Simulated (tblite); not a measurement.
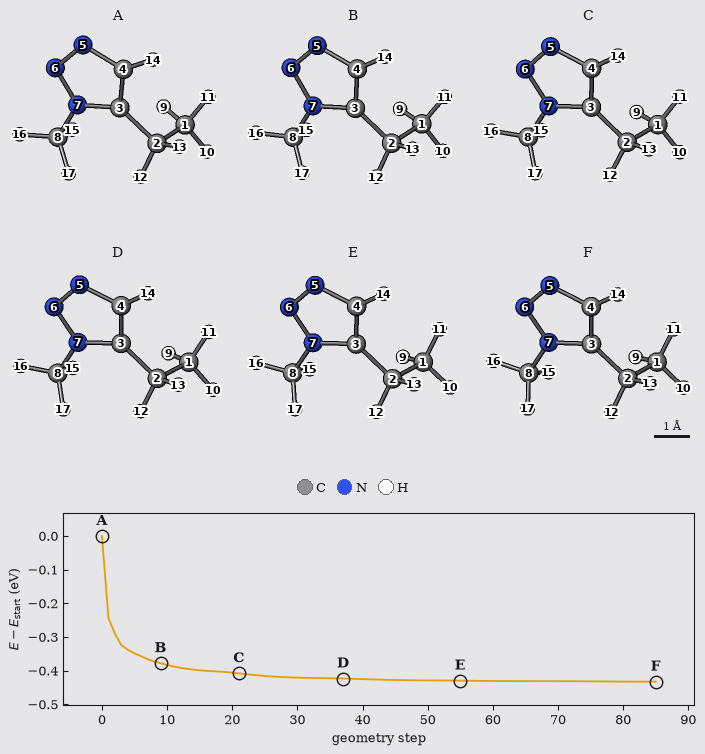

Frames of a relaxation of C5H9N3, marked on the history of the run. The picture is a ball-and-stick view, seen from a free direction.

The calculation used GFN2-xTB geometry optimisation, gas phase in tblite. 

What happens along the run?

The largest move after the best rigid fit is that of H9, 0.45 Å. Largest moves by element: H 0.45 Å, N 0.18 Å, C 0.12 Å. Near-neighbour distances that change, for instance: N5–N6 1.337 → 1.278 Å, C1–H11 1.135 → 1.087 Å, C2–H12 1.119 → 1.093 Å, C3–N7 1.335 → 1.358 Å. Bond angles that change, for instance: C2–C3–C4 124.5° → 132.1°, C1–C2–C3 103.7° → 111.2°, H12–C2–H13 114.9° → 108.2°. Over 85 geometry steps the energy falls by 0.432 eV. The run took 0.49 s on 1 thread of Arm Neoverse V1, on a shared host. From step 0 to 9: H14 moves most (0.12 Å), energy −0.378 eV. From step 9 to 21: H9 moves most (0.12 Å), energy −0.030 eV. From step 21 to 37: H9 moves most (0.16 Å), energy −0.015 eV. From step 37 to 55: H11 moves most (0.15 Å), energy −0.006 eV. From step 55 to 85: H15 moves most (0.14 Å), energy −0.003 eV.
